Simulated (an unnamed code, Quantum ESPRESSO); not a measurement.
# Complex bands of KTaO3, cubic perovskite type, lattice constant set to 3.851 Å, part 2 of 3

Aim: how fast states decay in the gap of KTaO3, cubic perovskite type, lattice constant set to 3.851 Å.

Quantum ESPRESSO 7.5; plane-wave DFT, LDA, JTH PAW pseudopotentials; cross-check by the unnamed code with PAW datasets.

So far. Step 2 (SCF with pw.x): The run needed 14 iterations to bring the estimated error under 1e-09 Ry.

## 3. Complex band structure

Level of this step: complex band structure by pwcond; plane-wave DFT, LDA, JTH PAW pseudopotentials (Quantum ESPRESSO).

ikind = 0 solves one period of the crystal for all kz, real and complex, at each energy and k across. ewind and epsproj trim the two-dimensional plane-wave basis; nz1 sets the subslabs.

The input, cbs.in:

```
&inputcond
  outdir = './out'
  prefixl = 'scf'
  band_file = 'cbs'
  ikind = 0
  ewind = 4.0
  epsproj = 1e-05
  nz1 = 7
  energy0 = 4.93
  denergy = -0.17
/
4
  0.00000000 0.00000000 1.00000000
  0.50000000 0.00000000 1.00000000
  0.50000000 0.50000000 1.00000000
  0.25000000 0.00000000 1.00000000
42
```

Launch:

```
$ OMP_NUM_THREADS=1 mpirun -n 2 pwcond.x -in cbs.in > cbs.out
```

Output:

```text
[banner, memory and clock lines left out]
Program PWCOND v.7.5 starts

          URL

     ./out/scf.save/
     file K.LDA_PW-JTH.UPF: wavefunction(s)  3S 4S 3P 4P 0D renormalized
     file O.LDA_PW-JTH.UPF: wavefunction(s)  0S 2P 0P renormalized
     file Ta.LDA_PW-JTH.UPF: wavefunction(s)  5S 6S 5P 6P 5D 0D renormalized

     IMPORTANT: XC functional enforced from input :
     Exchange-correlation= PW
                           (   1   4   0   0   0   0   0)
     Any further DFT definition will be discarded
     Please, verify this is what you really want

     Check: negative core charge=   -0.000003
     Reading collected, re-writing distributed wavefunctions

===== INPUT FILE containing the left lead =====

     GEOMETRY:

     lattice parameter (alat)  =       7.2773  a.u.
     the volume                =     385.4048 (a.u.)^3
     the cross section         =      52.9596 (a.u.)^2
     l of the unit cell        =       1.0000 (alat)
     number of atoms/cell      =            5
     number of atomic types    =            3

     crystal axes: (cart. coord. in units of alat)
               a(1) = (  1.0000  0.0000  0.0000 )
               a(2) = (  0.0000  1.0000  0.0000 )
               a(3) = (  0.0000  0.0000  1.0000 )

   Cartesian axes

     site n.     atom                  positions (alat units)
          1        K      tau(  1)=(  0.0000  0.0000  1.0000  )
          2        O      tau(  2)=(  0.5000  0.5000  1.0000  )
          3        Ta     tau(  3)=(  0.5000  0.5000  0.5000  )
          4        O      tau(  4)=(  0.5000  0.0000  0.5000  )
          5        O      tau(  5)=(  0.0000  0.5000  0.5000  )

     nr1s                      =           32
     nr2s                      =           32
     nr3s                      =           32
     nr1sx                     =           32
     nr2sx                     =           32
     nr3sx                     =           32
     nr1                       =           45
     nr2                       =           45
     nr3                       =           45
     nr1x                      =           45
     nr2x                      =           45
     nr3x                      =           45

 _______________________________
  Radii of nonlocal spheres:

     type       ibeta     ang. mom.          radius (alat units)
       K          1         0                    0.2925
       K          2         0                    0.2925
       K          3         1                    0.2925
       K          4         1                    0.2925
       K          5         2                    0.2925
       O          1         0                    0.1941
       O          2         0                    0.1941
       O          3         1                    0.1941
       O          4         1                    0.1941
       Ta         1         0                    0.3287
       Ta         2         0                    0.3287
       Ta         3         1                    0.3287
       Ta         4         1                    0.3287
       Ta         5         2                    0.3287
       Ta         6         2                    0.3287
----- General information -----

----- Complex band structure calculation -----

     nrx                       =           32
     nry                       =           32
     nz1                       =            7

     energy0               =         4.9E+00
     denergy               =        -1.7E-01
     nenergy               =         42
     ecut2d                =         4.5E+01
     ewind                 =         4.0E+00
     epsproj               =         1.0E-05

     number of k_|| points=    4
                       cryst. coord.
        k(    1) = (   0.0000000   0.0000000), wk =   0.2500000
        k(    2) = (   0.5000000   0.0000000), wk =   0.2500000
        k(    3) = (   0.5000000   0.5000000), wk =   0.2500000
        k(    4) = (   0.2500000   0.0000000), wk =   0.2500000
----- Information about left lead -----

     nocros                   =           21
     noins                    =           34
     norb                     =           76
     norbf                    =           76
     nrz                      =           32

      iorb      type   ibeta   ang. mom.   m       position (alat)
        1        1       1        0        1   taunew(   1)=(  0.0000  0.0000  0.0000)
        2        1       2        0        1   taunew(   2)=(  0.0000  0.0000  0.0000)
        3        1       3        1        1   taunew(   3)=(  0.0000  0.0000  0.0000)
        4        1       3        1        2   taunew(   4)=(  0.0000  0.0000  0.0000)
        5        1       3        1        3   taunew(   5)=(  0.0000  0.0000  0.0000)
        6        1       4        1        1   taunew(   6)=(  0.0000  0.0000  0.0000)
        7        1       4        1        2   taunew(   7)=(  0.0000  0.0000  0.0000)
        8        1       4        1        3   taunew(   8)=(  0.0000  0.0000  0.0000)
        9        1       5        2        1   taunew(   9)=(  0.0000  0.0000  0.0000)
       10        1       5        2        2   taunew(  10)=(  0.0000  0.0000  0.0000)
       11        1       5        2        3   taunew(  11)=(  0.0000  0.0000  0.0000)
       12        1       5        2        4   taunew(  12)=(  0.0000  0.0000  0.0000)
       13        1       5        2        5   taunew(  13)=(  0.0000  0.0000  0.0000)
       14        2       1        0        1   taunew(  14)=(  0.5000  0.5000  0.0000)
       15        2       2        0        1   taunew(  15)=(  0.5000  0.5000  0.0000)
       16        2       3        1        1   taunew(  16)=(  0.5000  0.5000  0.0000)
       17        2       3        1        2   taunew(  17)=(  0.5000  0.5000  0.0000)
       18        2       3        1        3   taunew(  18)=(  0.5000  0.5000  0.0000)
       19        2       4        1        1   taunew(  19)=(  0.5000  0.5000  0.0000)
       20        2       4        1        2   taunew(  20)=(  0.5000  0.5000  0.0000)
       21        2       4        1        3   taunew(  21)=(  0.5000  0.5000  0.0000)
       22        3       1        0        1   taunew(  22)=(  0.5000  0.5000  0.5000)
       23        3       2        0        1   taunew(  23)=(  0.5000  0.5000  0.5000)
       24        3       3        1        1   taunew(  24)=(  0.5000  0.5000  0.5000)
       25        3       3        1        2   taunew(  25)=(  0.5000  0.5000  0.5000)
       26        3       3        1        3   taunew(  26)=(  0.5000  0.5000  0.5000)
       27        3       4        1        1   taunew(  27)=(  0.5000  0.5000  0.5000)
[...]
43        2       3        1        2   taunew(  43)=(  0.5000  0.0000  0.5000)
       44        2       3        1        3   taunew(  44)=(  0.5000  0.0000  0.5000)
       45        2       4        1        1   taunew(  45)=(  0.5000  0.0000  0.5000)
       46        2       4        1        2   taunew(  46)=(  0.5000  0.0000  0.5000)
       47        2       4        1        3   taunew(  47)=(  0.5000  0.0000  0.5000)
       48        2       1        0        1   taunew(  48)=(  0.0000  0.5000  0.5000)
       49        2       2        0        1   taunew(  49)=(  0.0000  0.5000  0.5000)
       50        2       3        1        1   taunew(  50)=(  0.0000  0.5000  0.5000)
       51        2       3        1        2   taunew(  51)=(  0.0000  0.5000  0.5000)
       52        2       3        1        3   taunew(  52)=(  0.0000  0.5000  0.5000)
       53        2       4        1        1   taunew(  53)=(  0.0000  0.5000  0.5000)
       54        2       4        1        2   taunew(  54)=(  0.0000  0.5000  0.5000)
       55        2       4        1        3   taunew(  55)=(  0.0000  0.5000  0.5000)
       56        1       1        0        1   taunew(  56)=(  0.0000  0.0000  1.0000)
       57        1       2        0        1   taunew(  57)=(  0.0000  0.0000  1.0000)
       58        1       3        1        1   taunew(  58)=(  0.0000  0.0000  1.0000)
       59        1       3        1        2   taunew(  59)=(  0.0000  0.0000  1.0000)
       60        1       3        1        3   taunew(  60)=(  0.0000  0.0000  1.0000)
       61        1       4        1        1   taunew(  61)=(  0.0000  0.0000  1.0000)
       62        1       4        1        2   taunew(  62)=(  0.0000  0.0000  1.0000)
       63        1       4        1        3   taunew(  63)=(  0.0000  0.0000  1.0000)
       64        1       5        2        1   taunew(  64)=(  0.0000  0.0000  1.0000)
       65        1       5        2        2   taunew(  65)=(  0.0000  0.0000  1.0000)
       66        1       5        2        3   taunew(  66)=(  0.0000  0.0000  1.0000)
       67        1       5        2        4   taunew(  67)=(  0.0000  0.0000  1.0000)
       68        1       5        2        5   taunew(  68)=(  0.0000  0.0000  1.0000)
       69        2       1        0        1   taunew(  69)=(  0.5000  0.5000  1.0000)
       70        2       2        0        1   taunew(  70)=(  0.5000  0.5000  1.0000)
       71        2       3        1        1   taunew(  71)=(  0.5000  0.5000  1.0000)
       72        2       3        1        2   taunew(  72)=(  0.5000  0.5000  1.0000)
       73        2       3        1        3   taunew(  73)=(  0.5000  0.5000  1.0000)
       74        2       4        1        1   taunew(  74)=(  0.5000  0.5000  1.0000)
       75        2       4        1        2   taunew(  75)=(  0.5000  0.5000  1.0000)
       76        2       4        1        3   taunew(  76)=(  0.5000  0.5000  1.0000)
    k slab    z(k)  z(k+1)     crossing(iorb=1,norb)
    1   0.0000 0.0312 0.0312   1111111111111111111110000000000000000000000000000000000000000000000000000000
    2   0.0312 0.0625 0.0312   1111111111111111111110000000000000000000000000000000000000000000000000000000
    3   0.0625 0.0938 0.0312   1111111111111111111110000000000000000000000000000000000000000000000000000000
    4   0.0938 0.1250 0.0312   1111111111111111111110000000000000000000000000000000000000000000000000000000
    5   0.1250 0.1562 0.0312   1111111111111111111110000000000000000000000000000000000000000000000000000000
    6   0.1562 0.1875 0.0312   1111111111111111111111111111111111111110000000000000000000000000000000000000
    7   0.1875 0.2188 0.0312   1111111111111111111111111111111111111110000000000000000000000000000000000000
    8   0.2188 0.2500 0.0312   1111111111111000000001111111111111111110000000000000000000000000000000000000
    9   0.2500 0.2812 0.0312   1111111111111000000001111111111111111110000000000000000000000000000000000000
   10   0.2812 0.3125 0.0312   1111111111111000000001111111111111111111111111111111111000000000000000000000
   11   0.3125 0.3438 0.0312   0000000000000000000001111111111111111111111111111111111000000000000000000000
   12   0.3438 0.3750 0.0312   0000000000000000000001111111111111111111111111111111111000000000000000000000
   13   0.3750 0.4062 0.0312   0000000000000000000001111111111111111111111111111111111000000000000000000000
   14   0.4062 0.4375 0.0312   0000000000000000000001111111111111111111111111111111111000000000000000000000
   15   0.4375 0.4688 0.0312   0000000000000000000001111111111111111111111111111111111000000000000000000000
   16   0.4688 0.5000 0.0312   0000000000000000000001111111111111111111111111111111111000000000000000000000
   17   0.5000 0.5312 0.0312   0000000000000000000001111111111111111111111111111111111000000000000000000000
   18   0.5312 0.5625 0.0312   0000000000000000000001111111111111111111111111111111111000000000000000000000
   19   0.5625 0.5938 0.0312   0000000000000000000001111111111111111111111111111111111000000000000000000000
   20   0.5938 0.6250 0.0312   0000000000000000000001111111111111111111111111111111111000000000000000000000
   21   0.6250 0.6562 0.0312   0000000000000000000001111111111111111111111111111111111000000000000000000000
   22   0.6562 0.6875 0.0312   0000000000000000000001111111111111111111111111111111111000000000000000000000
   23   0.6875 0.7188 0.0312   0000000000000000000001111111111111111111111111111111111111111111111100000000
   24   0.7188 0.7500 0.0312   0000000000000000000001111111111111111110000000000000000111111111111100000000
   25   0.7500 0.7812 0.0312   0000000000000000000001111111111111111110000000000000000111111111111100000000
   26   0.7812 0.8125 0.0312   0000000000000000000001111111111111111110000000000000000111111111111111111111
   27   0.8125 0.8438 0.0312   0000000000000000000001111111111111111110000000000000000111111111111111111111
   28   0.8438 0.8750 0.0312   0000000000000000000000000000000000000000000000000000000111111111111111111111
   29   0.8750 0.9062 0.0312   0000000000000000000000000000000000000000000000000000000111111111111111111111
   30   0.9062 0.9375 0.0312   0000000000000000000000000000000000000000000000000000000111111111111111111111
   31   0.9375 0.9688 0.0312   0000000000000000000000000000000000000000000000000000000111111111111111111111
   32   0.9688 1.0000 0.0312   0000000000000000000000000000000000000000000000000000000111111111111111111111
 ngper, shell number =          185          28
 ngper, n2d =          185         120
---  E-Ef =    4.9300000  k =    0.0000000   0.0000000
---  ie =          1  ik =          1
 Nchannels of the left tip =            2
 Right moving states:
   k1(2pi/a)   k2(2pi/a)   E-Ef (eV)
   0.3468875  -0.0000000   4.9300000
   0.3468875  -0.0000000   4.9300000
 Left moving states:
   k1(2pi/a)   k2(2pi/a)   E-Ef (eV)
  -0.3468875  -0.0000000   4.9300000
  -0.3468875  -0.0000000   4.9300000

---  E-Ef =    4.7600000  k =    0.0000000   0.0000000
---  ie =          2  ik =          1
 Nchannels of the left tip =            2
 Right moving states:
   k1(2pi/a)   k2(2pi/a)   E-Ef (eV)
   0.3274869  -0.0000000   4.7600000
   0.3274869  -0.0000000   4.7600000
 Left moving states:
   k1(2pi/a)   k2(2pi/a)   E-Ef (eV)
  -0.3274869  -0.0000000   4.7600000
  -0.3274869  -0.0000000   4.7600000
[... further energies and points left out ...]
---  E-Ef =   -1.8700000  k =    0.2500000   0.0000000
---  ie =         41  ik =          4
 Nchannels of the left tip =            0
 Right moving states:
   k1(2pi/a)   k2(2pi/a)   E-Ef (eV)
 Left moving states:
   k1(2pi/a)   k2(2pi/a)   E-Ef (eV)

---  E-Ef =   -2.0400000  k =    0.2500000   0.0000000
---  ie =         42  ik =          4
 Nchannels of the left tip =            2
 Right moving states:
   k1(2pi/a)   k2(2pi/a)   E-Ef (eV)
  -0.0186618   0.0000000  -2.0400000
  -0.0535911   0.0000000  -2.0400000
 Left moving states:
   k1(2pi/a)   k2(2pi/a)   E-Ef (eV)
   0.0186618   0.0000000  -2.0400000
   0.0535911   0.0000000  -2.0400000

Note: The following floating-point exceptions are signalling: IEEE_UNDERFLOW_FLAG IEEE_DENORMAL
Note: The following floating-point exceptions are signalling: IEEE_UNDERFLOW_FLAG IEEE_DENORMAL
```

Hardware: 2 MPI ranks of Intel Xeon Platinum 8488C (Sapphire Rapids), shared host.

Read from the output:

* peak of the smallest κ at the zone centre: 0.236 Å⁻¹
* energy of the peak at the zone centre: 0.85 eV
* peak of the smallest κ at (1/2, 0): 0.259 Å⁻¹
* peak of the smallest κ at (1/4, 0): 0.248 Å⁻¹

K across = (0, 0) in the cell's reciprocal vectors; values within 0.0025 1/Å of each other count once, columns are sorted by size at each energy, a dash where no further value was kept. Im kz of the slowest decaying states against energy, zero at the highest filled level of the SCF mesh:

```tsv
energy (eV)	decay 1 (Å⁻¹)	decay 2 (Å⁻¹)	decay 3 (Å⁻¹)
-2.04	0.201	0.297	0.505
-1.53	0.341	0.894	1.06
-1.02	0.183	0.289	0.437
-0.51	0.052	0.099	0.454
0.00	0.168	0.227	0.533
0.17	0.188	0.236	0.552
0.68	0.23	0.24	0.582
1.19	0.219	0.258	0.598
1.70	0.169	0.278	0.605
2.21	0.03	0.134	0.292
2.72	0.3	0.478	0.6
3.40	0.305	0.583	0.62
3.91	0.305	0.564	0.603
4.42	0.3	0.537	0.581
4.93	0.291	0.504	0.553
```

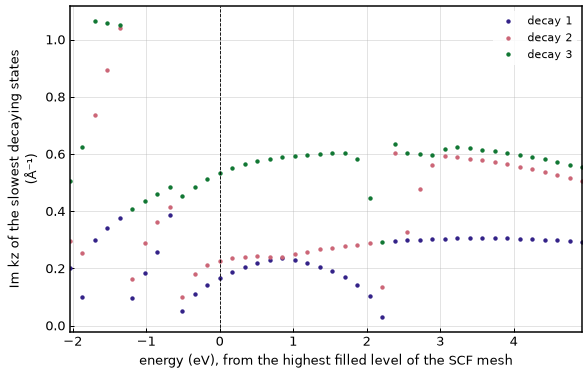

Im kz of the slowest decaying states, plotted against energy.

K across = (0, 0) in the cell's reciprocal vectors. Re kz of states that move upwards against energy, zero at the highest filled level of the SCF mesh:

```tsv
energy (eV)	channel 1 (Å⁻¹)	channel 2 (Å⁻¹)	channel 3 (Å⁻¹)	channel 4 (Å⁻¹)
-2.040	-0.484	-0.421	-0.421	-
-1.530	-0.374	-0.308	-0.206	-0.206
-1.020	-0.183	-	-	-
-0.510	-	-	-	-
0.000	-	-	-	-
0.510	-	-	-	-
1.020	-	-	-	-
1.530	-	-	-	-
2.040	-	-	-	-
2.550	0.149	0.149	-	-
3.060	0.252	0.252	-	-
3.570	0.338	0.338	-	-
4.080	0.420	0.420	-	-
4.420	0.476	0.476	-	-
```

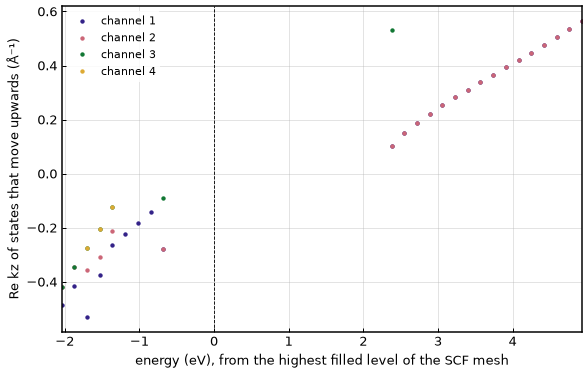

Re kz of states that move upwards against energy.

K across = (1/2, 0) in the cell's reciprocal vectors; values within 0.0025 1/Å of each other count once, columns are sorted by size at each energy, a dash where no further value was kept. Im kz of the slowest decaying states against energy, zero at the highest filled level of the SCF mesh:

```tsv
energy (eV)	decay 1 (Å⁻¹)	decay 2 (Å⁻¹)	decay 3 (Å⁻¹)
-2.040	0.16	0.319	0.36
-1.530	0.126	0.259	0.671
-1.020	0.473	0.694	0.731
-0.510	0.131	0.183	0.611
0.000	0.131	0.201	0.249
0.510	0.241	0.264	0.57
1.020	0.253	0.269	0.604
1.530	0.221	0.288	0.618
2.040	0.157	0.302	0.62
2.550	0.312	0.613	0.857
3.060	0.318	0.599	0.854
3.570	0.32	0.576	0.847
4.080	0.319	0.545	0.837
4.420	0.316	0.518	0.828
```

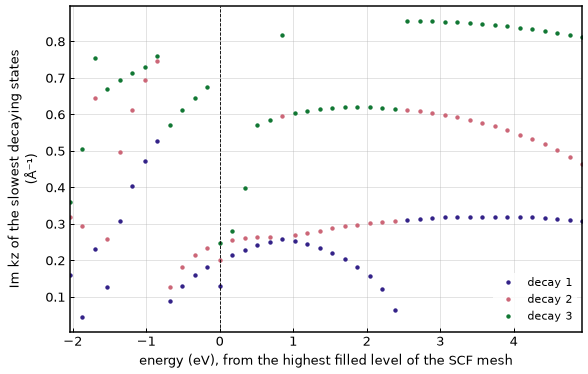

Im kz of the slowest decaying states against energy.

K across = (1/2, 1/2) in the cell's reciprocal vectors; values within 0.0025 1/Å of each other count once, columns are sorted by size at each energy, a dash where no further value was kept. The Im kz of the slowest decaying states by energy, zero at the highest filled level of the SCF mesh:

```tsv
energy (eV)	decay 1 (Å⁻¹)	decay 2 (Å⁻¹)	decay 3 (Å⁻¹)
-2.04	0.193	0.649	1.25
-1.70	0.114	0.68	1.25
-1.19	0.101	0.719	1.24
-0.85	0.158	0.741	1.13
-0.34	0.211	0.769	0.85
0.00	0.024	0.079	0.237
0.34	0.257	0.28	0.797
0.85	0.282	0.434	0.814
1.19	0.295	0.509	0.822
1.70	0.31	0.602	0.831
2.04	0.318	0.656	0.836
2.55	0.327	0.723	0.839
2.89	0.331	0.759	0.839
3.23	0.334	0.786	0.838
3.74	0.335	0.792	0.814
4.08	0.335	0.679	0.824
4.59	0.332	0.541	0.817
4.93	0.328	0.446	0.808
```

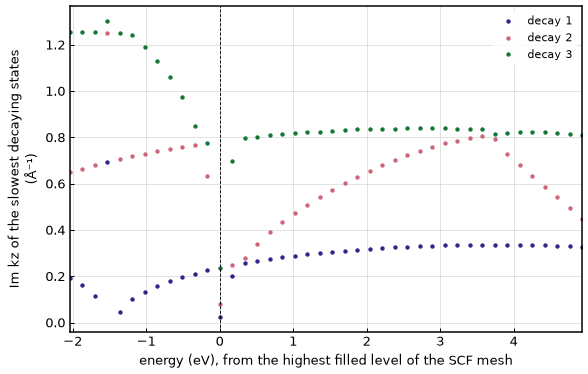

Im kz of the slowest decaying states, plotted against energy.

K across = (1/4, 0) in the cell's reciprocal vectors; values within 0.0025 1/Å of each other count once, columns are sorted by size at each energy, a dash where no further value was kept. Im kz of the slowest decaying states against energy, zero at the highest filled level of the SCF mesh:

```tsv
energy (eV)	decay 1 (Å⁻¹)	decay 2 (Å⁻¹)	decay 3 (Å⁻¹)
-2.04	0.151	0.366	0.551
-1.70	0.048	0.11	0.227
-1.19	0.03	0.442	0.615
-0.85	0.512	0.559	0.696
-0.34	0.151	0.201	0.384
0.00	0.195	0.238	0.448
0.34	0.225	0.252	0.481
0.85	0.248	0.258	0.506
1.19	0.233	0.274	0.513
1.70	0.188	0.293	0.512
2.04	0.133	0.302	0.505
2.55	0.314	0.485	0.82
2.89	0.322	0.464	0.822
3.23	0.34	0.429	0.821
3.74	0.26	0.273	0.533
4.08	0.304	0.551	0.81
4.59	0.304	0.559	0.628
4.93	0.3	0.557	0.73
```

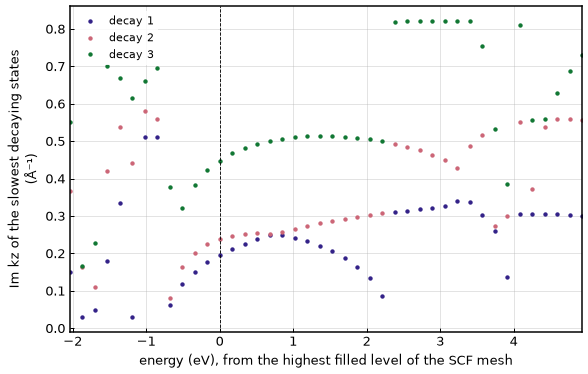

Im kz of the slowest decaying states, plotted against energy.

(Continued in part 3 of 3.)

[Logs are printed without paths, hosts, clocks, repeated set-up lines and the standing remarks that a program may print on its own settings, such as how far it seeks lower states.]

[Hosts, paths, dates, database ids (printed as entryN), source tags and the programs' standing remarks are cut or masked in the printed files.]

[Maps of the electrostatic potential energy from the unnamed code leave out the sawtooth potential of an applied field or a dipole correction, so their vacuum need not be flat; planar profiles and work functions include it.]
